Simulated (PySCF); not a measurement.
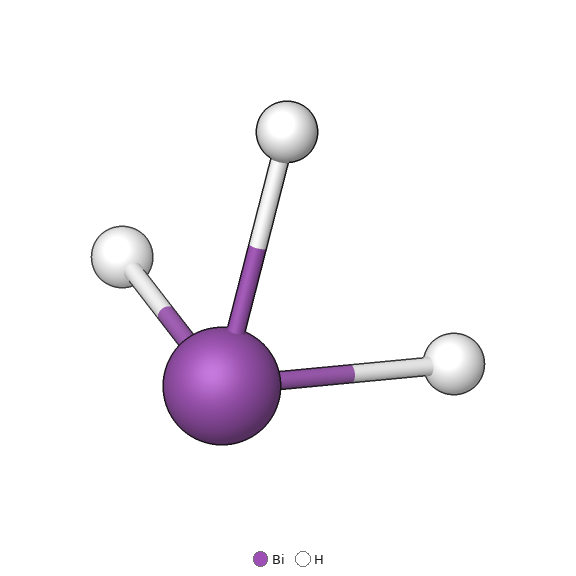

Ball-and-stick drawing of a structure. Every bond is drawn as one stick, whatever its order.

Computed geometry: PBE0/x2c-TZVP (spin-free X2C) optimisation.

Count the atoms of each element.

Answer. BiH₃, 4 atoms: 1 bismuth and 3 hydrogen.

What is the point group of this geometry?

Answer. C3v.

How many atoms are distinct by symmetry?

Answer. 2: 1 Bi, 3 H.

Give a SMILES string for it.

Answer. [BiH3]

More results for the same structure follow; atom numbers are the same in all pictures, views and colours differ.

## Shape

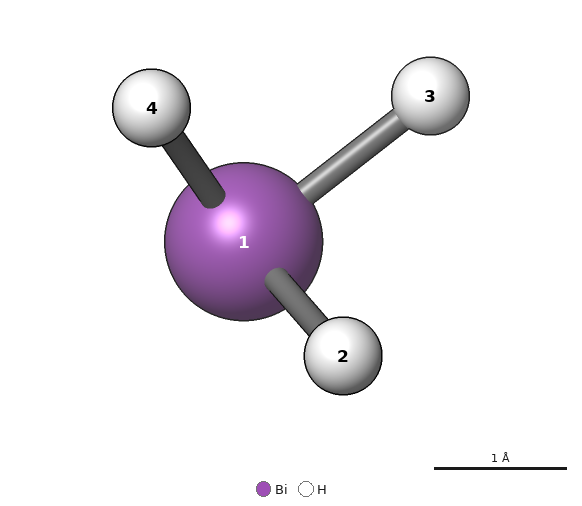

Atoms carry their numbers in the input.

Estimate the angles H2–Bi1–H3.

```
    angle  degrees
H2–Bi1–H3     81.9
```

## Electronic properties

Properties computed with RKS-based PBE0, Bi x2c-TZVPall, H x2c-TZVPall; spin-free X2C-1e, Gaussian nucleus; density fitting (PySCF 2.14.0).

What does the calculation give?

- dipole moment: 1.41 D
- HOMO energy (Kohn–Sham orbital): −8.15 eV
- LUMO energy (Kohn–Sham orbital): −0.35 eV
- HOMO–LUMO gap: 7.80 eV
- mean static polarisability: 46.9 bohr³
- ideal-gas entropy at 298 K (rigid rotor, harmonic): 241.2 J/(mol K)
- harmonic zero-point energy: 45.5 kJ/mol

## Vibrations

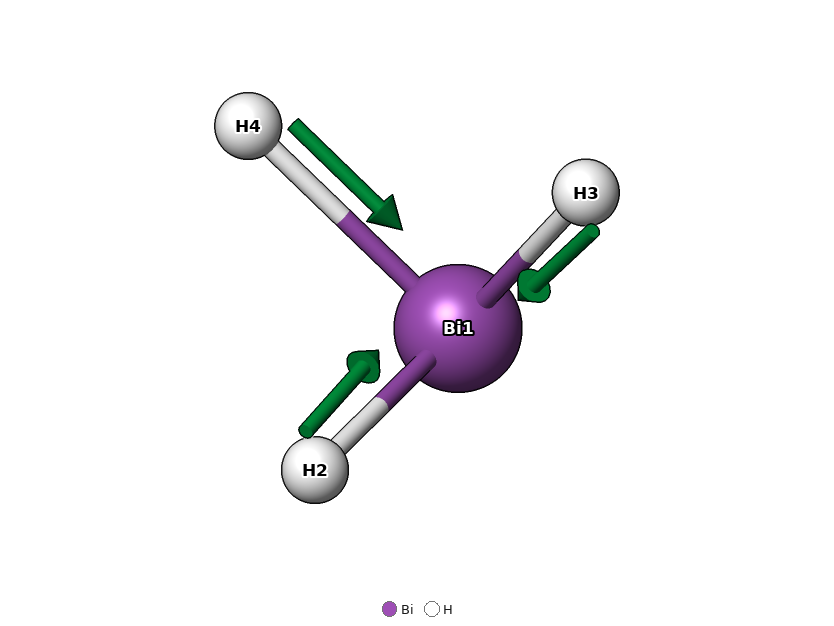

The arrows show one normal mode. Harmonic vibrations computed with RKS-based PBE0, Bi x2c-TZVPall, H x2c-TZVPall; spin-free X2C-1e, Gaussian nucleus; density fitting (PySCF 2.14.0) at a stationary point of the same level.

Describe the motion.

Answer. Mostly in-phase stretching of 3 Bi–H bonds.

Estimate its harmonic wavenumber.

Answer. 1757 cm⁻¹, symmetry a1 in C3v, infrared intensity 178 km/mol; it is mode 6 of 6 counted from the lowest.

## Charges

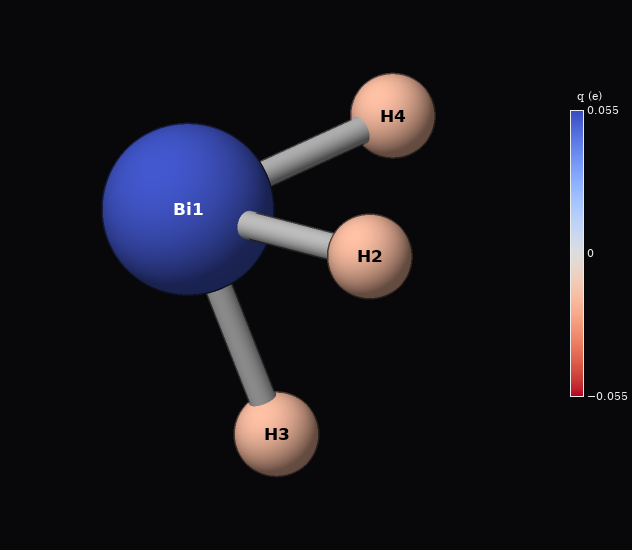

Atoms are coloured by their Mulliken charges. Level of theory: RKS-based PBE0, Bi x2c-TZVPall, H x2c-TZVPall; spin-free X2C-1e, Gaussian nucleus; density fitting (PySCF 2.14.0).

Give the Mulliken charges atom by atom.

```tsv
atom	value (e)
Bi1	0.05
H2	−0.02
H3	−0.02
H4	−0.02
```

Mulliken values depend strongly on the basis set and can even reverse the polarity of a bond.

Cost: the PySCF run behind this (4 atoms in its input) needed 23 s (wall time) on 4 threads (processor not recorded).
